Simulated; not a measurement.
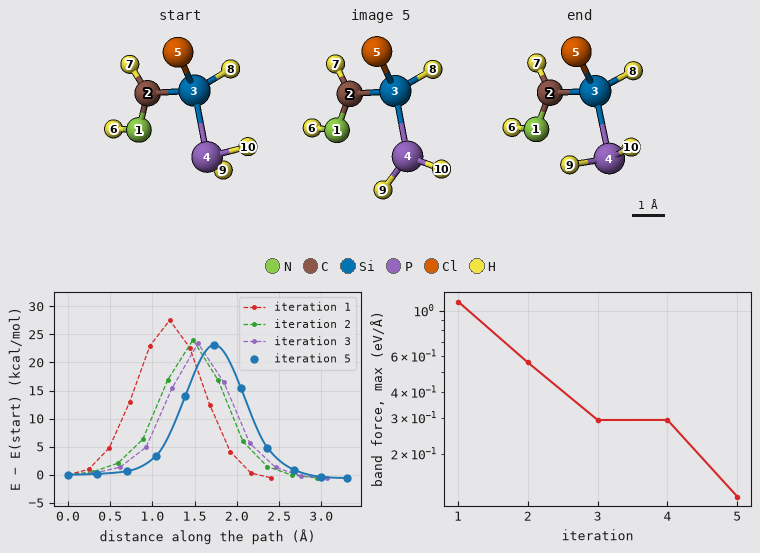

A nudged-elastic-band calculation for CH5ClNPSi. Images are numbered from 0 (start) to 10 (end). The plot follows the band through its iterations. The picture is a ball-and-stick view, seen from a free direction.

All numbers below come from an electronic-structure code, RKS PBE0-D4/6-31G*.

Input
```yaml
crystal:
  periodic: [false, false, false]
  atoms:
    - { symbol: "N", position_ang: [-1.656212, 0.23079, 0.90341] }
    - { symbol: C, position_ang: [-0.586429, 0.923353, 0.868038] }
    - { symbol: Si, position_ang: [0.791415, 0.252243, -0.235875] }
    - { symbol: P, position_ang: [0.328435, -1.908427, -0.629791] }
    - { symbol: Cl, position_ang: [2.585603, 0.417601, 0.792736] }
    - { symbol: H, position_ang: [-2.366282, 0.661342, 1.505847] }
    - { symbol: H, position_ang: [-0.449651, 1.863609, 1.425794] }
    - { symbol: H, position_ang: [0.936152, 1.111749, -1.442746] }
    - { symbol: H, position_ang: [-0.764165, -1.597091, -1.484809] }
    - { symbol: H, position_ang: [1.264233, -2.006269, -1.699804] }
basis:
  gaussian: { orbitals: "6-31G*" }
hamiltonian:
  xc: pbe0
  dispersion: d4
neb:
  order_check: false
  images: 9
  f_tol: 0.2
  max_iterations: 60
  initial_path: idpp
  final_atoms:
    - { symbol: "N", position_ang: [-1.71750009, 0.3031764, 0.77666836] }
    - { symbol: C, position_ang: [-0.62058614, 0.95166488, 0.80001726] }
    - { symbol: Si, position_ang: [0.73114012, 0.35228311, -0.37578405] }
    - { symbol: P, position_ang: [-0.07788076, -1.44766072, -1.43541309] }
    - { symbol: Cl, position_ang: [2.43399574, 0.03325421, 0.77599628] }
    - { symbol: H, position_ang: [-2.39866842, 0.69091923, 1.43904581] }
    - { symbol: H, position_ang: [-0.43662733, 1.81427684, 1.46033938] }
    - { symbol: H, position_ang: [1.09601306, 1.41343118, -1.35174089] }
    - { symbol: H, position_ang: [-0.1350692, -2.24355435, -0.26102187] }
    - { symbol: H, position_ang: [1.20828201, -1.91889079, -1.82530719] }
```

Launched with:
```bash
dft run input.yaml --threads 2 --pin off --max-ram 3072MiB --backend cpu --events-out ev --progress --plain --runs-dir out
```

### Did the band converge, and can the barrier be trusted?

The run is converged, with reservations. The band converged in 5 iterations. The largest component of the band force went from 1.1 to 0.12 eV/Å. The climbing image converged on the top of the path. Its curvatures weren't checked. The force threshold is loose. The first iteration put the highest image at 27.5 kcal/mol. Forward barrier 23.1 kcal/mol, backward barrier 23.7 kcal/mol, with image 5 at the top; the reaction energy is −0.6 kcal/mol.

Time and hardware: the PBE0-D4/6-31G* path search behind this (10 atoms in its input) took 2 min on 2 threads of Intel Xeon Platinum 8488C (Sapphire Rapids), with a peak memory of 0.24 GiB. The host was shared with other jobs. The program was a development build.
